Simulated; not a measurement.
Input

```
crystal:
  periodic: [false, false, false]
  atoms:
    - {symbol: C, position_ang: [-2.103386, 5.165487, 0.114375]}
    - {symbol: C, position_ang: [-0.705543, 4.984350, 0.026881]}
    - {symbol: C, position_ang: [-0.161515, 3.701323, -0.003180]}
    - {symbol: C, position_ang: [-1.009792, 2.584520, 0.053929]}
    - {symbol: C, position_ang: [-0.449145, 1.223973, 0.022942]}
    - {symbol: N, position_ang: [0.875086, 1.071387, -0.063249]}
    - {symbol: C, position_ang: [1.320448, -0.195056, -0.086811]}
    - {symbol: C, position_ang: [2.772062, -0.409462, -0.181274]}
    - {symbol: C, position_ang: [3.651305, 0.701111, -0.244651]}
    - {symbol: C, position_ang: [5.019346, 0.495232, -0.333590]}
    - {symbol: C, position_ang: [5.530907, -0.816874, -0.360646]}
    - {symbol: C, position_ang: [4.664148, -1.925426, -0.298107]}
    - {symbol: C, position_ang: [3.294999, -1.727100, -0.209007]}
    - {symbol: N, position_ang: [0.530103, -1.278968, -0.029384]}
    - {symbol: C, position_ang: [-0.781757, -1.042148, 0.055792]}
    - {symbol: C, position_ang: [-1.709473, -2.182842, 0.122976]}
    - {symbol: C, position_ang: [-3.108312, -1.956684, 0.213478]}
    - {symbol: C, position_ang: [-3.992992, -3.033506, 0.277900]}
    - {symbol: C, position_ang: [-3.497943, -4.338216, 0.252549]}
    - {symbol: C, position_ang: [-2.107547, -4.568718, 0.162544]}
    - {symbol: C, position_ang: [-1.218096, -3.497385, 0.098212]}
    - {symbol: N, position_ang: [-1.321070, 0.195129, 0.084024]}
    - {symbol: C, position_ang: [-2.414459, 2.772262, 0.141894]}
    - {symbol: C, position_ang: [-2.952363, 4.059177, 0.171614]}
    - {symbol: H, position_ang: [-2.517623, 6.177248, 0.137204]}
    - {symbol: H, position_ang: [-0.047693, 5.856483, -0.017380]}
    - {symbol: H, position_ang: [0.916871, 3.548411, -0.070648]}
    - {symbol: H, position_ang: [3.229196, 1.707042, -0.222051]}
    - {symbol: H, position_ang: [5.702002, 1.347153, -0.382977]}
    - {symbol: H, position_ang: [6.610776, -0.976366, -0.431044]}
    - {symbol: H, position_ang: [5.073164, -2.938567, -0.320024]}
    - {symbol: H, position_ang: [2.601904, -2.568367, -0.159342]}
    - {symbol: H, position_ang: [-3.474985, -0.928839, 0.231136]}
    - {symbol: H, position_ang: [-5.068557, -2.853803, 0.347569]}
    - {symbol: H, position_ang: [-4.185183, -5.187321, 0.302495]}
    - {symbol: H, position_ang: [-1.728225, -5.593945, 0.143329]}
    - {symbol: H, position_ang: [-0.141679, -3.662598, 0.028323]}
    - {symbol: H, position_ang: [-3.060907, 1.893923, 0.184967]}
    - {symbol: H, position_ang: [-4.034094, 4.197991, 0.239252]}
basis:
  gaussian: {orbitals: def2-TZVP, fitting: {mean_field: def2-universal-jkfit}, initial_orbitals: start.molden}
total_charge: 1
magnetization: {spin_polarized: true, initial_magnetization: 1}
hamiltonian: {xc: pbe0, dispersion: d4}
scf: {omitted_lower_state_checks: [starts]}
output: {orbitals: {seedname: orbitals}}
```

Launched as:

```sh
dft run in.yaml --threads 2 --pin off --events-out ev --progress --plain --max-ram 32768MiB --backend cuda --devices 0, --max-vram 18GiB
```

Geometry: r2SCAN-D4/def2-SVP.

Level of theory: UKS PBE0-D4/def2-TZVP.

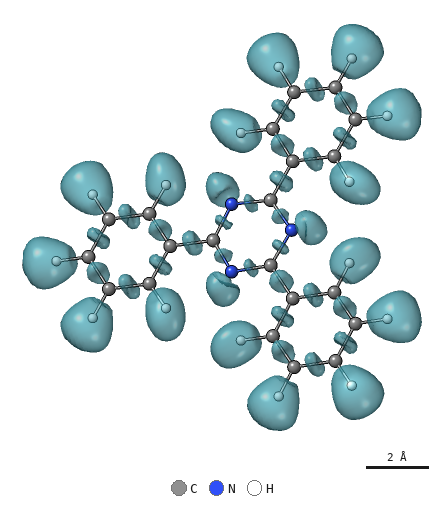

C₂₁H₁₅N₃ (SMILES c1ccc(-c2nc(-c3ccccc3)nc(-c3ccccc3)n2)cc1) (charge +1, doublet). Isosurface of the ELF at 0.85 (cyan), seen at a tilt. Core shells and regions of very low density are left out.

**Where are the electrons localised?**

The surface consists of 21 regions between bonded C–C atoms (shared pairs), six regions between bonded C–N atoms (shared pairs), 15 regions around hydrogen nuclei and three lobes on N, pointing away from the bonds (non-bonding electrons). Along the contacts the grid gives the following. C–N (1.34 Å): the ELF peaks at about 0.90 between the atoms (a covalent bond). C–C (1.39 Å): the ELF peaks at about 0.95 between the atoms, as expected for a covalent bond.

Time and hardware: the PBE0-D4/def2-TZVP single point behind this (39 atoms in its input) took 24 s of wall time on one NVIDIA H100 GPU, with 2 threads of AMD EPYC 7R13. The host and GPU were shared with other jobs. The program was a development build.
